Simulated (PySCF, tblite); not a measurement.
# CH₁₀GeO₂Si₂, a small molecule taken as a stand-in for a surface group (Si site with back bonds C[SiH3], [GeH3], O): NMR shifts, core binding energies and electronic excitations, part 2 of 2

tblite 0.8.0 and PySCF 2.14.0. Atoms count from 0, parts from 1. The steps go on from the part before.

### Step 5. Core-electron binding energies: SCAN, X2C

Job settings and geometry (Å):

```
{"job": {"kind": "xps", "holes": 5}, "charge": 0, "multiplicity": 1}
Si    -0.461949     0.896838     0.375118
C      0.978993    -0.172047     0.927089
Si     1.777641    -1.208490    -0.421792
Ge    -2.285017    -0.435018    -0.372028
O      0.071179     1.956945    -0.798873
O     -1.069341     1.832781     1.603548
H      1.751360     0.485404     1.366267
H      0.633330    -0.843778     1.732028
H      0.833417    -2.258029    -0.911944
H      3.032243    -1.867365     0.051146
H      2.128112    -0.333157    -1.589565
H     -2.634546    -1.538628     0.646890
H     -3.542180     0.419445    -0.613053
H     -1.929606    -1.136913    -1.699988
H      0.687509     1.613759    -1.452964
H     -0.566636     2.626144     1.816060
```

With the program's defaults for keys left out, this is: delta-SCF UKS SCAN, pcX-2 on the ionised atom, pcseg-1 elsewhere, spin-free X2C.

Output:

```text
ground state, core basis on atom 0 (Si), 197 functions
  cycle   1  E = -2868.61659592  |g| = 1.00e+00
  cycle   2  E = -2868.16908454  |g| = 1.78e+00
  cycle   3  E = -2868.80734839  |g| = 1.73e-01
  cycle   4  E = -2868.81305121  |g| = 8.25e-02
  cycle   5  E = -2868.81487620  |g| = 1.62e-02
  cycle   6  E = -2868.81494567  |g| = 6.87e-03
  cycle   7  E = -2868.81495148  |g| = 2.48e-03
  cycle   8  E = -2868.81495396  |g| = 7.27e-04
  cycle   9  E = -2868.81495496  |g| = 1.31e-04
  E(ground) = -2868.97791678 Eh
hole in Si 2p of atom 0
  cycle   1  E = -2864.51724710  |g| = 1.25e+00
  cycle   2  E = -2864.12320529  |g| = 1.35e+00
  cycle   3  E = -2864.77269612  |g| = 3.80e-01
  cycle   4  E = -2864.84564101  |g| = 1.42e-01
  cycle   5  E = -2864.85015958  |g| = 7.95e-02
  cycle   6  E = -2864.85328180  |g| = 7.28e-03
  cycle   7  E = -2864.85328648  |g| = 6.33e-03
  cycle   8  E = -2864.85331174  |g| = 1.26e-03
  cycle   9  E = -2864.85331416  |g| = 7.38e-04
  cycle  10  E = -2864.85331370  |g| = 2.55e-04
  E(ion) = -2865.02711939 Eh   <S^2> = 0.7523   hole on atom = 1.003   binding energy = 107.507 eV
  2p3/2 = 107.328 eV   2p1/2 = 107.954 eV
ground state, core basis on atom 1 (C), 186 functions
  cycle   1  E = -2868.70534531  |g| = 6.47e-02
  cycle   2  E = -2868.70518487  |g| = 4.31e-02
  cycle   3  E = -2868.70543722  |g| = 2.86e-02
  cycle   4  E = -2868.70559507  |g| = 6.56e-03
  cycle   5  E = -2868.70560311  |g| = 8.50e-04
  cycle   6  E = -2868.70560277  |g| = 3.78e-04
  E(ground) = -2868.91066211 Eh
hole in C 1s of atom 1
  cycle   1  E = -2857.46148800  |g| = 1.51e+00
  cycle   2  E = -2856.60759605  |g| = 1.91e+00
  cycle   3  E = -2857.97862032  |g| = 4.00e-01
  cycle   4  E = -2858.02048846  |g| = 2.73e-01
  cycle   5  E = -2858.04850591  |g| = 6.60e-02
  cycle   6  E = -2858.05010984  |g| = 1.48e-02
  cycle   7  E = -2858.05020318  |g| = 8.44e-03
  cycle   8  E = -2858.05023205  |g| = 4.45e-03
  cycle   9  E = -2858.05024311  |g| = 9.00e-04
  cycle  10  E = -2858.05024287  |g| = 4.24e-04
  E(ion) = -2858.25379094 Eh   <S^2> = 0.7683   hole on atom = 1.000   binding energy = 289.988 eV
ground state, core basis on atom 2 (Si), 197 functions
  cycle   1  E = -2868.79847920  |g| = 2.87e-01
  cycle   2  E = -2868.79854148  |g| = 3.51e-02
  cycle   3  E = -2868.79850440  |g| = 2.74e-02
  cycle   4  E = -2868.79862407  |g| = 8.92e-03
  cycle   5  E = -2868.79864712  |g| = 1.24e-03
  cycle   6  E = -2868.79864723  |g| = 2.92e-04
  E(ground) = -2868.96163043 Eh
hole in Si 2p of atom 2
  cycle   1  E = -2864.52396529  |g| = 1.23e+00
  cycle   2  E = -2864.29016167  |g| = 1.15e+00
  cycle   3  E = -2864.78664229  |g| = 3.35e-01
  cycle   4  E = -2864.84126676  |g| = 1.51e-01
  cycle   5  E = -2864.84821260  |g| = 6.17e-02
  cycle   6  E = -2864.84988842  |g| = 1.49e-02
  cycle   7  E = -2864.84999342  |g| = 6.04e-03
  cycle   8  E = -2864.85001183  |g| = 1.69e-03
  cycle   9  E = -2864.85001207  |g| = 6.74e-04
  cycle  10  E = -2864.85001053  |g| = 2.46e-04
  E(ion) = -2865.02443031 Eh   <S^2> = 0.7523   hole on atom = 1.002   binding energy = 107.137 eV
  2p3/2 = 106.923 eV   2p1/2 = 107.546 eV
ground state, core basis on atom 4 (O), 186 functions
  cycle   1  E = -2868.73645571  |g| = 1.01e-01
  cycle   2  E = -2868.73570138  |g| = 8.09e-02
  cycle   3  E = -2868.73628788  |g| = 5.91e-02
  cycle   4  E = -2868.73688393  |g| = 6.02e-03
  cycle   5  E = -2868.73689533  |g| = 1.07e-03
  cycle   6  E = -2868.73689476  |g| = 3.50e-04
  E(ground) = -2868.93880586 Eh
hole in O 1s of atom 4
  cycle   1  E = -2848.12779500  |g| = 2.22e+00
  cycle   2  E = -2847.01142175  |g| = 2.40e+00
  cycle   3  E = -2848.81673488  |g| = 5.26e-01
  cycle   4  E = -2848.89676670  |g| = 3.42e-01
  cycle   5  E = -2848.94372943  |g| = 1.35e-01
  cycle   6  E = -2848.95027632  |g| = 3.63e-02
  cycle   7  E = -2848.95098691  |g| = 9.40e-03
  cycle   8  E = -2848.95102724  |g| = 4.69e-03
  cycle   9  E = -2848.95104437  |g| = 1.33e-03
  cycle  10  E = -2848.95104594  |g| = 5.70e-04
  cycle  11  E = -2848.95104481  |g| = 1.39e-04
  E(ion) = -2849.15387418 Eh   <S^2> = 0.7617   hole on atom = 1.000   binding energy = 538.375 eV
ground state, core basis on atom 5 (O), 186 functions
  cycle   1  E = -2868.73620838  |g| = 1.24e-01
  cycle   2  E = -2868.73272990  |g| = 1.61e-01
  cycle   3  E = -2868.73721179  |g| = 4.19e-02
  cycle   4  E = -2868.73753050  |g| = 6.17e-03
  cycle   5  E = -2868.73753941  |g| = 2.01e-03
  cycle   6  E = -2868.73754001  |g| = 3.92e-04
  E(ground) = -2868.93926525 Eh
hole in O 1s of atom 5
  cycle   1  E = -2848.13115677  |g| = 2.22e+00
  cycle   2  E = -2845.66286433  |g| = 2.58e+00
  cycle   3  E = -2848.65088463  |g| = 6.83e-01
  cycle   4  E = -2848.92048602  |g| = 2.11e-01
  cycle   5  E = -2848.94419886  |g| = 1.03e-01
  cycle   6  E = -2848.94957329  |g| = 4.32e-02
  cycle   7  E = -2848.95036619  |g| = 1.30e-02
  cycle   8  E = -2848.95043025  |g| = 4.29e-03
  cycle   9  E = -2848.95043961  |g| = 1.37e-03
  cycle  10  E = -2848.95044119  |g| = 6.24e-04
  cycle  11  E = -2848.95043931  |g| = 1.65e-04
  E(ion) = -2849.15252243 Eh   <S^2> = 0.7617   hole on atom = 1.000   binding energy = 538.425 eV
```

Wall time 66 s (1 thread of Arm Neoverse V1, shared host); peak memory 0.75 GiB.

Binding energies by hole, beside the orbital energy of the ground state; the difference holds orbital relaxation and, for a density functional, its self-interaction error:

```
       hole  stands for                   environment  ΔSCF (eV; 2p as the shell's mean)  −ε (eV)   ⟨S²⟩
Si2p on Si0         Si0  silicon bonded to C, Ge, 2 O                             107.54     97.0  0.752
  C1s on C1          C1    carbon bonded to 2 Si, 2 H                             289.99    273.6  0.768
Si2p on Si2         Si2      silicon bonded to C, 3 H                             107.13     96.4  0.752
  O1s on O4          O4        oxygen bonded to Si, H                             538.38    516.8  0.762
  O1s on O5          O5        oxygen bonded to Si, H                             538.42    516.7  0.762
```

With the spin-orbit splitting: Si0 2p3/2 107.33, 2p1/2 107.95 eV; Si2 2p3/2 106.92, 2p1/2 107.55 eV. The table gives each 2p level as the mean over the whole 2p shell (two parts 2p3/2, one part 2p1/2), which differs a little from the single hole in the log.

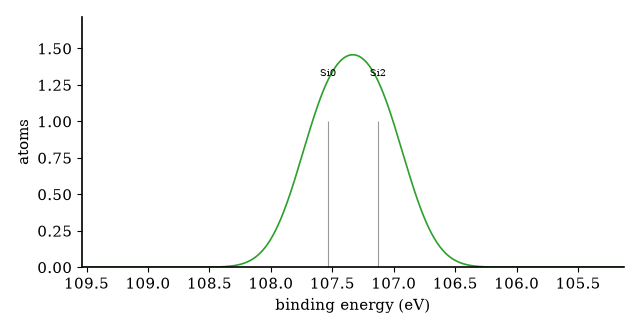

The Si2p photoelectron lines, weighted by the number of atoms. Lines are broadened to a width of 0.60 eV (Gaussian).

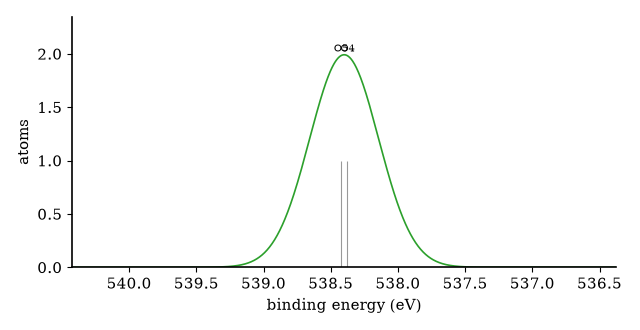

The O1s photoelectron lines, weighted by the number of atoms. Lines are broadened to a width of 0.60 eV (Gaussian).

### Step 6. Ultraviolet spectrum: CAM-B3LYP/def2-SVPD

Same as in step 5 but for these lines:

```diff
@@ -1,2 +1,2 @@
-{"job": {"kind": "xps", "holes": 5}, "charge": 0, "multiplicity": 1}
+{"job": {"kind": "uv", "xc": "CAM-B3LYP", "basis": "def2-SVPD", "nstates": 6, "ntriplets": 2, "ip": true}, "charge": 0, "multiplicity": 1}
 Si    -0.461949     0.896838     0.375118
```

Method: TDDFT CAM-B3LYP/def2-SVPD, vertical, gas phase, core orbitals frozen in the response.

Output:

```text
coarse grid: 60504 points
cycle   1  E = -2849.9618531655  dE = -2.863e-01  |g| = 9.947e-01  |ddm| = 4.761e+00
cycle   2  E = -2849.8493154305  dE =  1.125e-01  |g| = 1.285e+00  |ddm| = 2.534e+00
cycle   3  E = -2850.1423075890  dE = -2.930e-01  |g| = 9.246e-02  |ddm| = 1.351e+00
cycle   4  E = -2850.1437493510  dE = -1.442e-03  |g| = 4.208e-02  |ddm| = 1.509e-01
cycle   5  E = -2850.1440805657  dE = -3.312e-04  |g| = 6.376e-03  |ddm| = 4.897e-02
cycle   6  E = -2850.1440900428  dE = -9.477e-06  |g| = 2.117e-03  |ddm| = 1.549e-02
final grid: 124240 points
cycle   7  E = -2850.1441283399  dE =  2.586e-07  |g| = 2.737e-03  |ddm| = 7.280e-03
cycle   8  E = -2850.1441271715  dE =  1.168e-06  |g| = 3.765e-03  |ddm| = 5.515e-03
cycle   9  E = -2850.1441296995  dE = -2.528e-06  |g| = 1.071e-04  |ddm| = 3.013e-03
cycle  10  E = -2850.1441297030  dE = -3.517e-09  |g| = 2.001e-05  |ddm| = 2.424e-04
cycle  11  E = -2850.1441297032  dE = -2.001e-10  |g| = 1.123e-05  |ddm| = 7.675e-05
converged SCF energy = -2850.1441297032

Static polarisability (au): isotropic 105.737, principal 93.392 105.495 118.322

Singlet excitations
state   eV       nm        f      main configurations
  1   6.6756    185.7   0.04788   H->L 0.62, H->L+1 0.20
  2   6.8287    181.6   0.03193   H->L+1 0.59, H->L 0.25
  3   7.1399    173.6   0.09000   H->L+2 0.79
  4   7.7201    160.6   0.04703   H->L+3 0.64, H->L+4 0.16
  5   7.8651    157.6   0.01350   H->L+4 0.37, H->L+5 0.31, H->L+1 0.09
  6   8.0060    154.9   0.04968   H->L+7 0.39, H->L+5 0.18, H->L+6 0.13

Triplet excitations (Tamm-Dancoff, eV): 6.1163 6.4013
Vertical ionisation energy (delta-SCF) = 9.5903 eV
```

It took 2.1 min on 1 thread of Arm Neoverse V1, shared host; peak memory 1.3 GiB.

Frontier orbitals and where they lie:

```
orbital      eV                         atoms
 HOMO−3  -10.77  Ge3 37 %, H11 23 %, H12 16 %
 HOMO−2  -10.73  Ge3 36 %, H13 25 %, H12 15 %
 HOMO−1  -10.53    O5 23 %, C1 19 %, Si2 12 %
   HOMO   -8.92   Ge3 27 %, Si0 21 %, C1 14 %
   LUMO    0.52  Si2 16 %, Si0 14 %, Ge3 14 %
 LUMO+1    0.95   O5 19 %, Si0 13 %, Ge3 12 %
 LUMO+2    1.26   Ge3 20 %, Si2 14 %, O4 10 %
```

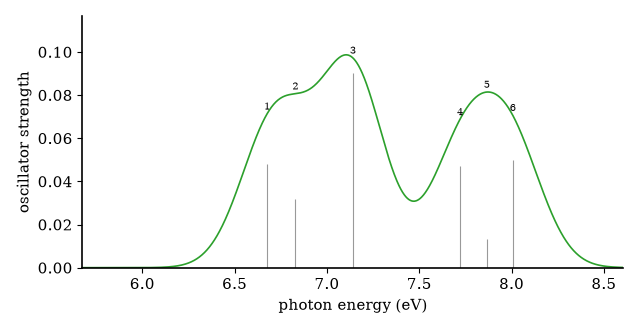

Absorption spectrum from the 6 singlet states computed; above the last one it falls off for lack of states. Lines are broadened to a width of 0.40 eV (Gaussian).

Ground-state properties from the same run:

```
           property  computed
  dipole moment (D)      2.28
polarisability (Å³)     15.67
 HOMO–LUMO gap (eV)      9.44
      −ε(HOMO) (eV)      8.92
```

### Step 7. Summary of results

What follows sums up all 2 parts.

| quantity | value |
| --- | --- |
| point group | C1 |
| rotational constants (main isotopes) | 1.63, 0.96, 0.73 GHz |
| 13C shifts against TMS (PBE0/pcSseg-1) | 1.8 ppm |
| 1H shifts against TMS (PBE0/pcSseg-1) | 4.08, 3.97, 3.59, 3.41, 3.36, 3.32, 1.65, 1.50, 0.13, 0.00 ppm |
| 29Si shifts against TMS (PBE0/pcSseg-1) | 13.5, -69.5 ppm |
| 73Ge shifts against GeMe4 (PBE0/pcSseg-1) | -367 ppm |
| 17O shifts against H2O (PBE0/pcSseg-1) | 63.0, 62.9 ppm |
| potential on the surface of density 0.002 e/bohr³, 1st and 99th percentile | -1.35 V and 2.19 V |
| Si2p binding energies, SCAN/pcX-2 | Si0 107.54, Si2 107.13 eV |
| O1s binding energies, SCAN/pcX-2 | O5 538.42, O4 538.38 eV |
| C1s binding energies, SCAN/pcX-2 | C1 289.99 eV |
| lowest singlet (CAM-B3LYP/def2-SVPD) | 6.68 eV (186 nm), f = 0.048 |
| brightest single state of those computed | state 3, 7.14 eV, f = 0.090 |
| lowest triplet | 6.12 eV |
| vertical ionisation energy (ΔSCF) | 9.59 eV |

What this shows: The start of the PBE0/def2-SVP relaxation was shaken at random by about 0.01 Å, so part of the energy gained, and of the first lengths quoted, undoes that. Over 11 steps the energy fell by 0.281 eV; of the close pairs, Si0–Ge3 changed most, 2.297 to 2.378 Å (PBE0/def2-SVP). Hydrogens of an XH3 group are listed apart at this fixed geometry; free rotation makes them one line at their mean. At PBE0/pcSseg-1: The largest span, 67 ppm, is at Si2, where the paramagnetic term is -459 ppm. At SCAN/pcX-2: Si0 (silicon bonded to C, Ge, 2 O) binds its Si2p electron 0.41 eV more tightly than Si2 (silicon bonded to C, 3 H). At SCAN/pcX-2: the O1s levels computed lie within 0.05 eV of one another, too close to rank. The first singlet state (HOMO→LUMO 0.62, HOMO→LUMO+1 0.20) lies at 6.68 eV and is weak; of the 6 states computed, the strongest absorption comes from state 3 at 7.14 eV (the last state computed absorbs too, and its partners may lie past the list). The lowest triplet lies 0.56 eV below the lowest singlet (triplets in Tamm-Dancoff, singlets in full TDDFT). The orbital energy would give 8.92 eV for ionisation, ΔSCF gives 9.59 eV. Spin-orbit coupling is left out, which matters for shieldings and couplings at and beside the heavy atoms. A capped cluster stands for the solid here, so long-range fields and strain are missing, and bands or shifts of the capping hydrogens have no counterpart in it.
